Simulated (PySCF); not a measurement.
**C₃H₆F₃NSi (SMILES FC(F)(F)C/C=N/[SiH3]): density, localisation and related maps**

```yaml
atoms:
  - { symbol: F, position_ang: [-3.3703, -0.4506, -0.6147] }
  - { symbol: C, position_ang: [-2.2288, -0.5170, 0.0883] }
  - { symbol: F, position_ang: [-2.5529, -0.2492, 1.3630] }
  - { symbol: F, position_ang: [-1.8348, -1.7958, 0.0558] }
  - { symbol: C, position_ang: [-1.1781, 0.4330, -0.4501] }
  - { symbol: C, position_ang: [0.0878, 0.3453, 0.3640] }
  - { symbol: N, position_ang: [1.1907, 0.1708, -0.1848] }
  - { symbol: Si, position_ang: [2.8151, 0.0247, 0.3758] }
  - { symbol: H, position_ang: [-0.9730, 0.1829, -1.4919] }
  - { symbol: H, position_ang: [-1.5890, 1.4442, -0.3883] }
  - { symbol: H, position_ang: [-0.0625, 0.4500, 1.4462] }
  - { symbol: H, position_ang: [3.4767, 1.1353, -0.3019] }
  - { symbol: H, position_ang: [3.0111, 0.1111, 1.8268] }
  - { symbol: H, position_ang: [3.2074, -1.2852, -0.1303] }
```

Geometry: GFN2-xTB.

The calculation used PBE0/pcSseg-1, SCF density, gas phase, non-relativistic (PySCF 2.14.0).

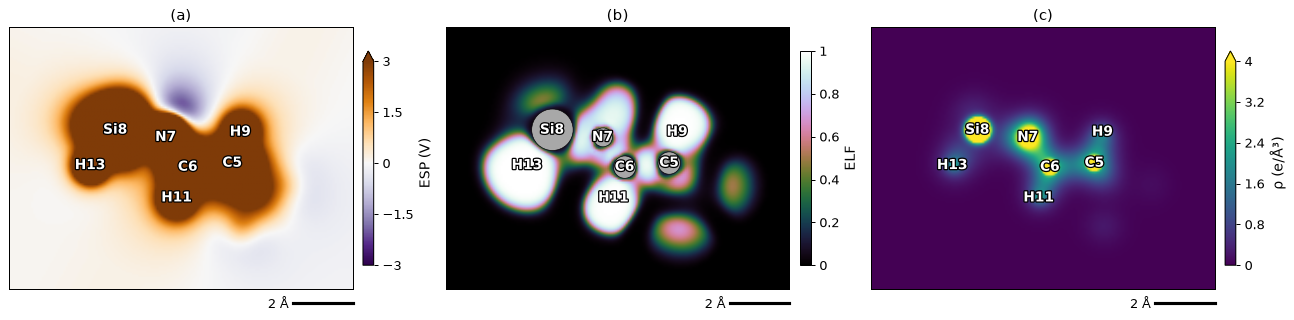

Figure 1. (a) molecular electrostatic potential; (b) ELF; (c) total electron density on the plane of atoms C5, C6 and N7. Grey discs cover the atomic cores in the ELF map.

> Interpret the plot.

The plane passes through C, N, Si and H nuclei. C–N (1.24 Å): ρ is about 2.9 e/Å³ halfway; the ELF peaks at about 0.90 between the atoms; a multiple bond. C–C (1.51 Å): the density is about 1.7 e/Å³ at the midpoint; the ELF peaks at about 0.95 between the atoms: a covalent bond. Si–N (1.72 Å): ρ at the midpoint is about 1.1 e/Å³; the ELF peaks at about 0.90 between the atoms, as expected for a polar covalent bond. C–H (1.09 Å): ρ is about 2 e/Å³ halfway; the ELF climbs to about 1 towards the hydrogen, as it does in any bond to H; a covalent bond by its length. Si–H (1.47 Å): ρ is about 0.81 e/Å³ halfway; the ELF climbs to about 1 towards the hydrogen. The ELF also peaks beside N7, away from the bonds: lone-pair regions. In this plane, outside the dense part of the molecule, the potential is most negative (−2.0 V) near N7.

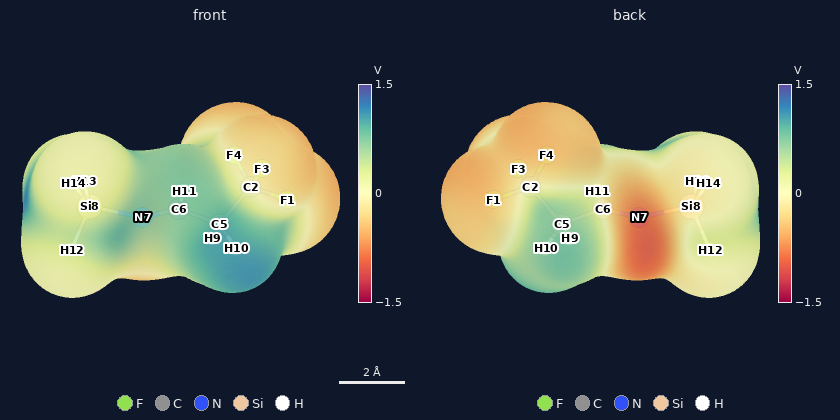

Figure 2. The electrostatic potential painted on the density surface at 0.001 e/bohr³, seen from the front and from behind; red is negative and blue positive.

> Which sites attract a positive test charge, and which a negative one?

A positive charge is drawn to the negative regions and a negative charge to the positive ones. The most negative region (about −1.0 V, or −23 kcal/mol for a unit charge) lies over N7, the most positive (about +1.1 V, or +25 kcal/mol for a unit charge) over Si8 and H10.

Cost: the PBE0/pcSseg-1 NMR shielding run behind this (14 atoms in its input) needed 49 s on one thread of Arm Neoverse N1, with a peak memory of 0.77 GiB. The host was shared with other jobs, which can slow a run.
